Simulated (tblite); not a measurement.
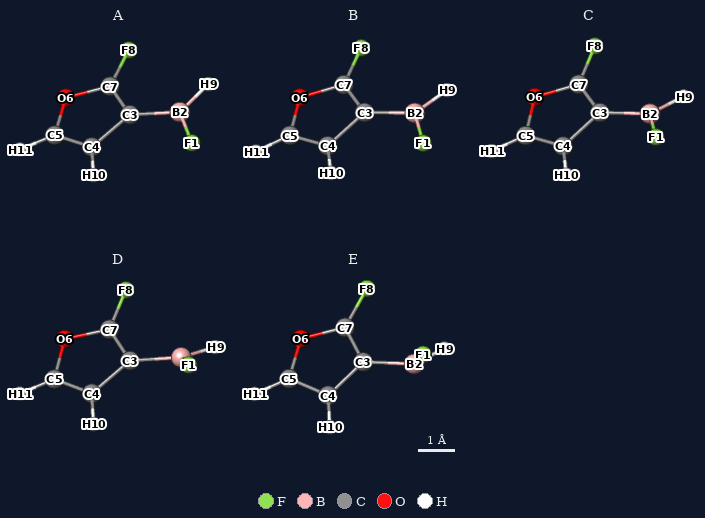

5 geometries from one relaxation of C4H3BF2O, in shuffled order. A ball-and-stick model, seen from a free direction.

Level of theory: GFN2-xTB geometry optimisation, gas phase (tblite). 

Question: Order the frames from highest to lowest energy.

Answer: E, D, C, B, A. They are steps 0, 16, 24, 33, 49, at +100.0 kJ/mol, +11.5 kJ/mol, +5.18 kJ/mol, +2.20 kJ/mol relative to the last. The atom that moves furthest after the best rigid fit is F1 (1.02 Å). Largest moves by element: F 1.02 Å, H 0.75 Å, B 0.23 Å, C 0.17 Å, O 0.16 Å. Among the contacts that change: F1–B2 1.475 → 1.317 Å, C3–C4 1.384 → 1.438 Å, C4–C5 1.393 → 1.353 Å, C5–O6 1.328 → 1.358 Å. Bond angles that change, for instance: C3–B2–H9 115.7° → 123.9°, O6–C7–F8 124.0° → 116.3°, C3–C7–O6 107.5° → 113.8°. After 49 geometry steps the energy has fallen by 100.0 kJ/mol.

Cost: the GFN2-xTB geometry optimisation behind this (11 atoms in its input) took 0.37 s on one thread of Arm Neoverse N1, with a peak memory of 0.18 GiB. The host was shared with other jobs.
